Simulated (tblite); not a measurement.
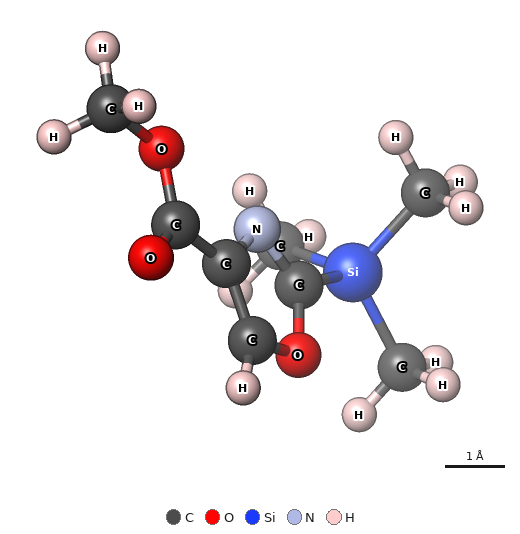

Figure 1. The input geometry (ball-and-stick view, seen at a tilt).

# Geometry relaxation of C8H13NO3Si

System: C8H13NO3Si.
Method: GFN2-xTB geometry optimisation, gas phase (tblite 0.8.0).

### Input file
```
{"job": {"xc": "GFN2-xTB", "basis": "xTB", "kind": "relax"}, "charge": 0, "multiplicity": 1}
C      4.825000     0.351100     0.644000
O      3.399900     0.257400     0.459800
C      3.019000    -0.807800    -0.296000
O      3.778900    -1.605400    -0.816800
C      1.564800    -0.875600    -0.447700
C      0.877700    -1.828900    -1.176200
O     -0.448500    -1.560200    -1.090700
C     -0.518000    -0.434100    -0.301300
Si    -2.093800     0.355200     0.136800
C     -2.035700     2.088300    -0.524200
C     -2.220900     0.327300     1.985200
C     -3.464000    -0.628500    -0.651900
N      0.645100     0.012200     0.106200
H      5.318200     0.496600    -0.322100
H      5.201600    -0.525000     1.156000
H      5.016200     1.228500     1.283300
H      1.171500    -2.687900    -1.752900
H     -2.956400     2.625000    -0.300800
H     -1.903600     2.095300    -1.609600
H     -1.195000     2.652300    -0.084700
H     -3.152900     0.799500     2.329300
H     -1.389200     0.877500     2.448300
H     -2.192100    -0.688400     2.382000
H     -3.360900    -0.653800    -1.743500
H     -4.436900    -0.187100    -0.419300
H     -3.471200    -1.660900    -0.289600
```

The first line tells a small driver script what to run in tblite; the rest is the geometry in Å.

Launch command:
```bash
OMP_NUM_THREADS=1 python <driver script> task.json out
```

### The program's output
```
step      E/eV     max force
  0   -1104.49173    2.242
  1   -1104.65361    1.182
  2   -1104.68944    0.462
  3   -1104.70455    0.421
  4   -1104.72565    0.334
  5   -1104.74288    0.430
  6   -1104.75896    0.238
  7   -1104.76620    0.170
  8   -1104.76984    0.121
  9   -1104.77147    0.109
 10   -1104.77240    0.056
 11   -1104.77304    0.069
 12   -1104.77347    0.056
 13   -1104.77375    0.050
 14   -1104.77395    0.037
 15   -1104.77395    0.037
 16   -1104.77404    0.029
 17   -1104.77425    0.030
 18   -1104.77433    0.026
 19   -1104.77455    0.039
 20   -1104.77472    0.052
 21   -1104.77490    0.050
 22   -1104.77506    0.040
 23   -1104.77524    0.034
 24   -1104.77539    0.031
 25   -1104.77549    0.020
 26   -1104.77556    0.018
 27   -1104.77564    0.027
 28   -1104.77575    0.031
 29   -1104.77590    0.037
 30   -1104.77605    0.042
 31   -1104.77617    0.029
 32   -1104.77624    0.017
 33   -1104.77631    0.017
 34   -1104.77638    0.030
 35   -1104.77647    0.034
 36   -1104.77656    0.026
 37   -1104.77666    0.022
 38   -1104.77675    0.019
 39   -1104.77684    0.028
 40   -1104.77691    0.023
 41   -1104.77696    0.014
 42   -1104.77698    0.009
 43   -1104.77700    0.015
 44   -1104.77703    0.018
 45   -1104.77706    0.015
 46   -1104.77709    0.017
 47   -1104.77712    0.015
 48   -1104.77717    0.018
 49   -1104.77723    0.022
 50   -1104.77728    0.019
 51   -1104.77733    0.012
 52   -1104.77736    0.012
 53   -1104.77740    0.017
 54   -1104.77746    0.021
 55   -1104.77753    0.021
 56   -1104.77760    0.020
 57   -1104.77766    0.023
 58   -1104.77772    0.022
 59   -1104.77778    0.018
 60   -1104.77783    0.012
 61   -1104.77785    0.011
 62   -1104.77787    0.012
 63   -1104.77789    0.010
 64   -1104.77792    0.008
 65   -1104.77793    0.005
 66   -1104.77794    0.006
 67   -1104.77794    0.006
 68   -1104.77795    0.005
 69   -1104.77795    0.004
 70   -1104.77795    0.004
```

### Trajectory as extended XYZ (Å, eV, eV/Å), 4 of the 12 frames kept, from step=0 to step=70
```
26
Properties=species:S:1:pos:R:3:forces:R:3 step=0 energy=-1104.49173
C     4.8250    0.3511    0.6440   -0.4500   0.7770   0.1660
O     3.3999    0.2574    0.4598    0.6720  -0.9820  -0.5010
C     3.0190   -0.8078   -0.2960    0.4960   0.2750   0.0380
O     3.7789   -1.6054   -0.8168   -0.4550   0.7380   0.5720
C     1.5648   -0.8756   -0.4477   -0.7310   0.0520  -0.0130
C     0.8777   -1.8289   -1.1762   -0.5560   0.4010   0.2660
O    -0.4485   -1.5602   -1.0907    1.1270   0.8260   0.6720
C    -0.5180   -0.4341   -0.3013    2.0620  -0.7880  -0.3900
Si   -2.0938    0.3552    0.1368   -0.9010   0.2810   0.0810
C    -2.0357    2.0883   -0.5242    0.3130   1.2110  -0.3280
C    -2.2209    0.3273    1.9852   -0.1190   0.2940   1.4370
C    -3.4640   -0.6285   -0.6519   -0.7690  -0.5250  -0.4920
N     0.6451    0.0122    0.1062   -0.2260  -1.5920  -1.1400
H     5.3182    0.4966   -0.3221   -0.0320  -0.1860   0.1210
H     5.2016   -0.5250    1.1560    0.0750  -0.3130  -0.0970
H     5.0162    1.2285    1.2833   -0.2680  -0.2510  -0.2820
H     1.1715   -2.6879   -1.7529    0.0940   0.1980   0.1330
H    -2.9564    2.6250   -0.3008    0.1260   0.0410  -0.0420
H    -1.9036    2.0953   -1.6096   -0.0210   0.0850   0.2030
H    -1.1950    2.6523   -0.0847   -0.4290  -0.2310  -0.2440
H    -3.1529    0.7995    2.3293    0.3550  -0.2260  -0.0630
H    -1.3892    0.8775    2.4483   -0.2990  -0.2080  -0.1510
H    -2.1921   -0.6884    2.3820   -0.0550   0.1480   0.0000
H    -3.3609   -0.6538   -1.7435   -0.1040  -0.0630   0.3210
H    -4.4369   -0.1871   -0.4193    0.1660  -0.1710  -0.1090
H    -3.4712   -1.6609   -0.2896   -0.0680   0.2100  -0.1590
26
Properties=species:S:1:pos:R:3:forces:R:3 step=25 energy=-1104.77549
C     4.8270    0.3569    0.6480   -0.0050   0.0010   0.0040
O     3.4310    0.2088    0.4425   -0.0100   0.0130   0.0020
C     3.0560   -0.8240   -0.3114    0.0090  -0.0010   0.0000
O     3.8251   -1.6126   -0.8090    0.0040  -0.0040  -0.0040
C     1.5981   -0.9022   -0.4734    0.0070  -0.0040  -0.0030
C     0.8949   -1.8417   -1.1837    0.0020  -0.0100  -0.0030
O    -0.4049   -1.5537   -1.0756    0.0030   0.0030  -0.0010
C    -0.4709   -0.4434   -0.3019    0.0030   0.0100   0.0060
Si   -2.1222    0.3686    0.1448   -0.0090   0.0080   0.0080
C    -2.0535    2.1450   -0.5365   -0.0020  -0.0010   0.0010
C    -2.2444    0.3422    2.0446   -0.0010   0.0010   0.0010
C    -3.5067   -0.6529   -0.6716    0.0090   0.0020   0.0020
N     0.6979   -0.0297    0.0728    0.0180   0.0040   0.0080
H     5.3427    0.4900   -0.3057   -0.0100  -0.0060  -0.0070
H     5.2356   -0.5257    1.1448   -0.0030  -0.0130  -0.0030
H     4.9490    1.2370    1.2738   -0.0040   0.0040   0.0000
H     1.1990   -2.6914   -1.7578    0.0120  -0.0140  -0.0080
H    -2.9594    2.6984   -0.3093    0.0000  -0.0010   0.0080
H    -1.9261    2.1499   -1.6154   -0.0060   0.0130  -0.0010
H    -1.2151    2.6831   -0.1050   -0.0040   0.0070  -0.0070
H    -3.1591    0.8094    2.3960   -0.0010   0.0050  -0.0070
H    -1.4068    0.8746    2.4845   -0.0010  -0.0020   0.0070
H    -2.2245   -0.6739    2.4286   -0.0090   0.0020   0.0090
H    -3.3952   -0.6804   -1.7516   -0.0040  -0.0090   0.0000
H    -4.4829   -0.2306   -0.4529    0.0050  -0.0050  -0.0030
H    -3.5055   -1.6791   -0.3156   -0.0030  -0.0020  -0.0080
26
Properties=species:S:1:pos:R:3:forces:R:3 step=44 energy=-1104.77703
C     4.8259    0.3546    0.6465    0.0030  -0.0010  -0.0020
O     3.4315    0.2011    0.4369    0.0070  -0.0030   0.0030
C     3.0654   -0.8349   -0.3174    0.0030   0.0030   0.0030
O     3.8401   -1.6195   -0.8123   -0.0070  -0.0030  -0.0020
C     1.6079   -0.9148   -0.4799    0.0030   0.0010   0.0000
C     0.8968   -1.8496   -1.1885    0.0050   0.0050   0.0030
O    -0.4007   -1.5520   -1.0756    0.0040   0.0010   0.0020
C    -0.4569   -0.4413   -0.3004   -0.0030   0.0000   0.0030
Si   -2.1088    0.3707    0.1464   -0.0160   0.0070   0.0030
C    -2.0672    2.1511   -0.5274    0.0010   0.0020  -0.0010
C    -2.2568    0.3534    2.0447    0.0020   0.0000   0.0010
C    -3.4865   -0.6574   -0.6730   -0.0020  -0.0040  -0.0030
N     0.7160   -0.0364    0.0707   -0.0060  -0.0050  -0.0060
H     5.3415    0.4884   -0.3072    0.0020  -0.0010   0.0020
H     5.2365   -0.5273    1.1437   -0.0040   0.0010  -0.0030
H     4.9430    1.2357    1.2722    0.0000  -0.0030  -0.0030
H     1.1939   -2.7014   -1.7644    0.0000   0.0050   0.0040
H    -2.9726    2.6922   -0.2697    0.0050   0.0010   0.0010
H    -1.9708    2.1673   -1.6094   -0.0020   0.0040   0.0020
H    -1.2238    2.6961   -0.1147    0.0000   0.0010  -0.0040
H    -3.1675    0.8443    2.3743    0.0060  -0.0010   0.0010
H    -1.4164    0.8701    2.4981    0.0000  -0.0030   0.0020
H    -2.2688   -0.6600    2.4359   -0.0040   0.0040   0.0030
H    -3.3749   -0.6858   -1.7530    0.0010  -0.0020   0.0000
H    -4.4641   -0.2380   -0.4552    0.0000  -0.0060  -0.0050
H    -3.4835   -1.6838   -0.3176    0.0020  -0.0020  -0.0020
26
Properties=species:S:1:pos:R:3:forces:R:3 step=70 energy=-1104.77795
C     4.8381    0.3436    0.6397    0.0010   0.0000   0.0000
O     3.4411    0.2025    0.4379    0.0020   0.0000  -0.0010
C     3.0631   -0.8305   -0.3142    0.0010  -0.0010   0.0020
O     3.8291   -1.6217   -0.8124    0.0010   0.0000  -0.0010
C     1.6049   -0.9028   -0.4721    0.0010   0.0010   0.0000
C     0.8932   -1.8376   -1.1802    0.0010   0.0010   0.0010
O    -0.4039   -1.5397   -1.0671    0.0010  -0.0020   0.0010
C    -0.4598   -0.4289   -0.2919    0.0000   0.0000  -0.0020
Si   -2.1179    0.3748    0.1485    0.0010   0.0010   0.0010
C    -2.0810    2.1571   -0.5212   -0.0010  -0.0010  -0.0010
C    -2.2690    0.3622    2.0467   -0.0010   0.0000   0.0010
C    -3.4702   -0.6763   -0.6853    0.0010   0.0020   0.0020
N     0.7134   -0.0240    0.0785   -0.0010  -0.0010   0.0000
H     5.3498    0.4737   -0.3166    0.0000  -0.0020  -0.0010
H     5.2429   -0.5427    1.1334    0.0000   0.0010   0.0000
H     4.9667    1.2230    1.2651    0.0000  -0.0010   0.0010
H     1.1904   -2.6896   -1.7556    0.0010   0.0020   0.0010
H    -2.9700    2.7075   -0.2288    0.0000   0.0010  -0.0010
H    -2.0228    2.1785   -1.6057   -0.0010  -0.0010   0.0000
H    -1.2172    2.6901   -0.1355   -0.0020   0.0000  -0.0030
H    -3.1604    0.8875    2.3757   -0.0010  -0.0010   0.0010
H    -1.4101    0.8481    2.4995    0.0000  -0.0010   0.0000
H    -2.3190   -0.6491    2.4401   -0.0020  -0.0010  -0.0020
H    -3.3430   -0.7031   -1.7637   -0.0020   0.0000   0.0020
H    -4.4591   -0.2774   -0.4813    0.0000   0.0000   0.0000
H    -3.4504   -1.7026   -0.3298   -0.0010   0.0020  -0.0010
```

### Results in brief

```csv
quantity,value
outcome,converged
total energy,−1104.7780 eV
hardware,"1 CPU thread, shared host"
wall time,0.92 s
peak memory,0.2 GiB
```

Hardware used: one thread of Arm Neoverse V1. The machine was shared with other jobs.
